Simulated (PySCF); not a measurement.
**Geometry relaxation, with input and output: CH$_{5}$NSSi**

- system: CH$_{5}$NSSi, SMILES [SiH4].N=C=S
- method: PBE0-D3(BJ)/def2-SVPD geometry optimisation, gas phase (PySCF 2.14.0)

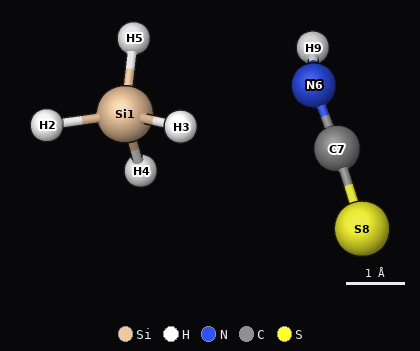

Fig. 1: The starting structure (ball-and-stick view, seen at a tilt; atoms are numbered from 1 in the order of the input). Bond lengths as drawn: C–N 1.19 Å, C–S 1.55 Å, H–N 1.01 Å and H–Si 1.45 to 1.47 Å.

### The input
```
{"job": {"xc": "PBE0", "basis": "def2-SVPD", "d3": "d3bj", "grid": 2, "kind": "geom", "shake": 0.01}, "charge": 0, "multiplicity": 1, "parts": [{"atoms": "0-4", "charge": 0, "multiplicity": 1}, {"atoms": "5-8", "charge": 0, "multiplicity": 1}]}
Si    -0.002145    -0.146824     0.048470
H     -0.512146    -1.311619     0.746544
H      0.430457    -0.501943    -1.291165
H     -1.073069     0.855380    -0.068340
H      1.069667     0.468287     0.797433
N      1.272917     2.637963    -1.639464
C      0.495435     2.636474    -2.534122
S     -0.452839     2.384779    -3.732003
H      1.646768     3.289905    -0.962679
```

The first line tells a small driver script what to run in PySCF; the rest is the geometry in Å.

Hardware: 1 CPU thread, shared host.

Command:
```bash
OMP_NUM_THREADS=1 python <driver script> task.json out
```

### Log
```
step   0  E = -782.86265299  max force = 0.032087
step   1  E = -782.86664972  max force = 0.004109
step   2  E = -782.86672268  max force = 0.001552
step   3  E = -782.86675320  max force = 0.001270
step   4  E = -782.86676704  max force = 0.000975
step   5  E = -782.86678064  max force = 0.000628
step   6  E = -782.86678440  max force = 0.000284
optimisation converged
```

### Trajectory as extended XYZ (Å, eV, eV/Å), 7 frames, from step=0 to step=6
```
9
Properties=species:S:1:pos:R:3:forces:R:3 step=0 energy=-21302.77785
Si   -0.0022   -0.1468    0.0485   -0.4613   0.4345  -0.2295
H    -0.5121   -1.3116    0.7465   -0.2440  -0.6820   0.4055
H     0.4305   -0.5019   -1.2912    0.3017  -0.2520  -0.6740
H    -1.0731    0.8554   -0.0683   -0.3691   0.2472  -0.0264
H     1.0697    0.4683    0.7974    0.7848   0.2812   0.4991
N     1.2729    2.6380   -1.6395    1.2428   0.3964   1.6500
C     0.4954    2.6365   -2.5341   -0.1860  -0.2160  -0.3626
S    -0.4528    2.3848   -3.7320   -0.9401  -0.0376  -1.0583
H     1.6468    3.2899   -0.9627   -0.1289  -0.1718  -0.2038
9
Properties=species:S:1:pos:R:3:forces:R:3 step=1 energy=-21302.88661
Si    0.0286   -0.0836   -0.0307   -0.0330  -0.0193   0.0035
H    -0.4813   -1.2882    0.6873   -0.0149  -0.0220   0.0038
H     0.5006   -0.4804   -1.3863   -0.0009   0.0011  -0.0183
H    -1.0734    0.9156   -0.1435    0.0146   0.0015  -0.0054
H     1.1581    0.4939    0.7492    0.0343   0.0233   0.0351
N     1.2392    2.6051   -1.5395   -0.0716  -0.2113  -0.1793
C     0.4767    2.5440   -2.4661    0.0512   0.1819   0.1376
S    -0.5071    2.3417   -3.6747    0.0015  -0.0610  -0.0324
H     1.5782    3.3020   -0.9023    0.0188   0.1058   0.0554
9
Properties=species:S:1:pos:R:3:forces:R:3 step=2 energy=-21302.88859
Si    0.0287   -0.0878   -0.0260   -0.0007  -0.0108   0.0056
H    -0.4866   -1.2940    0.6877   -0.0039  -0.0028  -0.0028
H     0.5013   -0.4811   -1.3835    0.0007   0.0013   0.0020
H    -1.0695    0.9148   -0.1415    0.0051   0.0037   0.0004
H     1.1587    0.4896    0.7584   -0.0007  -0.0031   0.0092
N     1.2391    2.6059   -1.5448    0.0548  -0.0658   0.0270
C     0.4747    2.5541   -2.4689   -0.0399   0.0798  -0.0120
S    -0.5061    2.3414   -3.6788    0.0010  -0.0231  -0.0153
H     1.5792    3.3041   -0.9055   -0.0165   0.0208  -0.0141
9
Properties=species:S:1:pos:R:3:forces:R:3 step=3 energy=-21302.88942
Si    0.0290   -0.0932   -0.0199    0.0075   0.0015   0.0009
H    -0.4933   -1.3003    0.6874   -0.0017   0.0020  -0.0030
H     0.5044   -0.4824   -1.3778    0.0033  -0.0003   0.0074
H    -1.0642    0.9146   -0.1373    0.0005   0.0014   0.0037
H     1.1577    0.4800    0.7710   -0.0088  -0.0117   0.0002
N     1.2403    2.6074   -1.5505    0.0627  -0.0070   0.0648
C     0.4730    2.5641   -2.4732   -0.0543  -0.0030  -0.0653
S    -0.5053    2.3435   -3.6842    0.0065   0.0098   0.0081
H     1.5781    3.3087   -0.9125   -0.0159   0.0073  -0.0168
9
Properties=species:S:1:pos:R:3:forces:R:3 step=4 energy=-21302.88980
Si    0.0293   -0.0972   -0.0151    0.0055   0.0054  -0.0012
H    -0.4995   -1.3049    0.6861   -0.0025   0.0012  -0.0022
H     0.5086   -0.4834   -1.3724    0.0038  -0.0007   0.0058
H    -1.0598    0.9150   -0.1332   -0.0002  -0.0002   0.0034
H     1.1566    0.4699    0.7821   -0.0056  -0.0098  -0.0002
N     1.2418    2.6083   -1.5548    0.0356   0.0114   0.0443
C     0.4727    2.5688   -2.4771   -0.0306  -0.0283  -0.0501
S    -0.5050    2.3475   -3.6883    0.0057   0.0180   0.0132
H     1.5754    3.3146   -0.9197   -0.0118   0.0029  -0.0128
9
Properties=species:S:1:pos:R:3:forces:R:3 step=5 energy=-21302.89017
Si    0.0301   -0.1025   -0.0082    0.0006   0.0043  -0.0013
H    -0.5099   -1.3110    0.6830   -0.0032   0.0000  -0.0015
H     0.5162   -0.4845   -1.3640    0.0030  -0.0001   0.0016
H    -1.0529    0.9163   -0.1269    0.0004  -0.0004   0.0012
H     1.1550    0.4533    0.7993    0.0001  -0.0039   0.0009
N     1.2441    2.6093   -1.5604   -0.0044   0.0184   0.0044
C     0.4733    2.5722   -2.4829    0.0047  -0.0323  -0.0119
S    -0.5050    2.3548   -3.6937    0.0008   0.0140   0.0086
H     1.5696    3.3251   -0.9314   -0.0020  -0.0001  -0.0020
9
Properties=species:S:1:pos:R:3:forces:R:3 step=6 energy=-21302.89027
Si    0.0305   -0.1042   -0.0056   -0.0009   0.0011  -0.0002
H    -0.5154   -1.3130    0.6804   -0.0026  -0.0001  -0.0014
H     0.5204   -0.4843   -1.3606    0.0017   0.0006  -0.0002
H    -1.0493    0.9178   -0.1246    0.0010   0.0006  -0.0002
H     1.1546    0.4455    0.8071    0.0013  -0.0011   0.0015
N     1.2449    2.6098   -1.5623   -0.0146   0.0119  -0.0101
C     0.4741    2.5714   -2.4852    0.0145  -0.0145   0.0083
S    -0.5051    2.3576   -3.6955   -0.0021   0.0037   0.0009
H     1.5664    3.3303   -0.9364    0.0017  -0.0021   0.0014
```

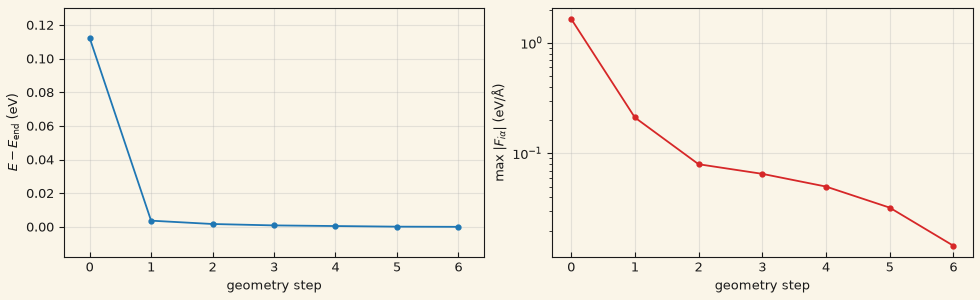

Fig. 2: Progress of the relaxation, step by step (steps are counted from 0).

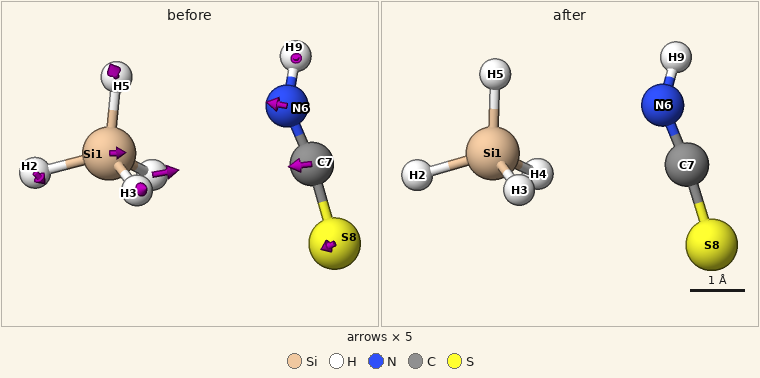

Fig. 3: Before (left) and after (right) the relaxation, at one scale (ball-and-stick view, seen on its broad side). The pink arrows give the displacements, magnified 5 times. After 6 geometry steps the energy has fallen by 0.112 eV. The largest force component goes from 1.6 to 0.015 eV/Å. H4 moves most after the best rigid fit: 0.11 Å. By element the largest moves are H 0.11 Å, C 0.09 Å, N 0.09 Å, Si 0.07 Å, S 0.07 Å. Distances before and after: Si1–H2 1.451 → 1.493 Å, C7–S8 1.548 → 1.571 Å, Si1–H4 1.471 → 1.492 Å, N6–C7 1.185 → 1.203 Å. Among the angles that change: C7–N6–H9 138.5° → 134.8°, N6–C7–S8 170.4° → 173.9°, H4–Si1–H5 106.9° → 109.7°. (Atoms are counted from 1 in the order of the input.)

### Results in brief

| quantity | value |
| --- | --- |
| outcome | converged |
| total energy | −782.866784 hartree |
| dipole moment | 1.98 D |
| point group | C1 |
| wall time | 58 s |
| peak memory | 0.55 GiB |

Hardware: one thread of Arm Neoverse V1. The machine was shared with other jobs.
